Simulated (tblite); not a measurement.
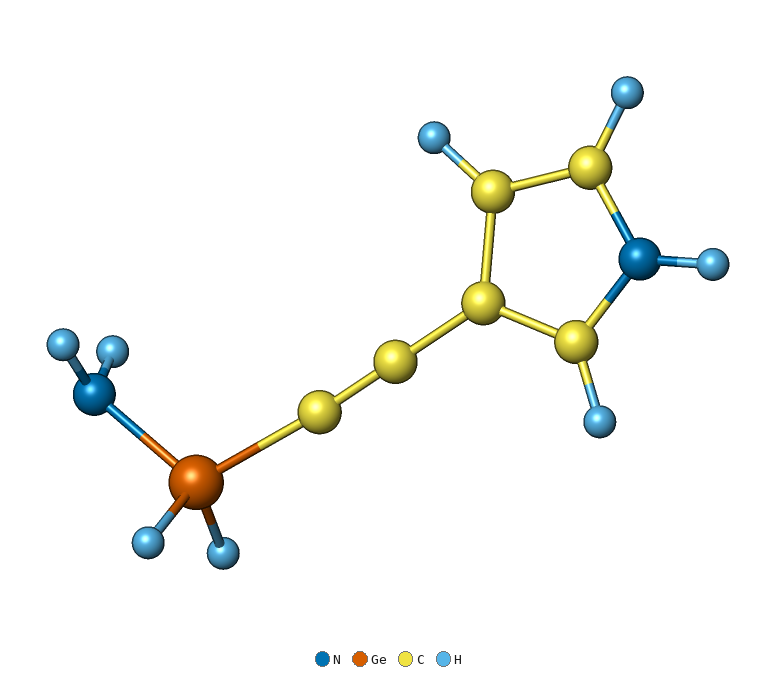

The picture comes from a calculation with tblite.

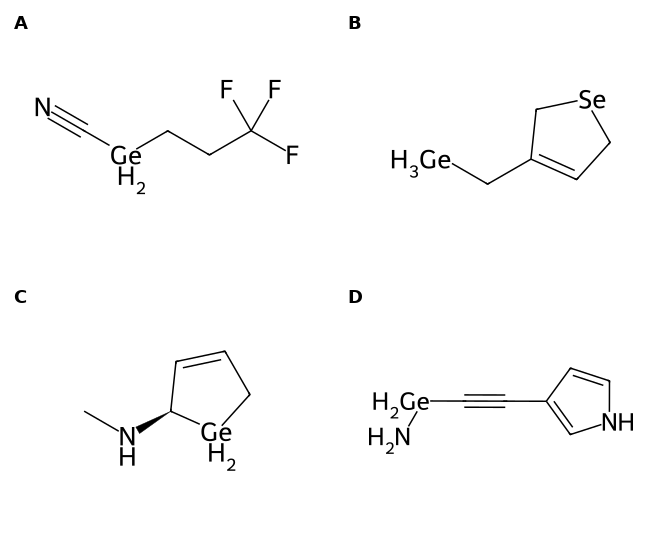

The first picture shows one of the molecules drawn in the second. Which?

D, `[NH2][GeH2][C]#Cc1cc[nH]c1`.

Time and hardware: 4 timed runs behind this (inputs of 15 to 18 atoms) took 0.59 to 1.7 s of wall time each, on one thread of various AMD EPYC and Intel Xeon processors. The hosts were shared with other jobs, which can slow a run.
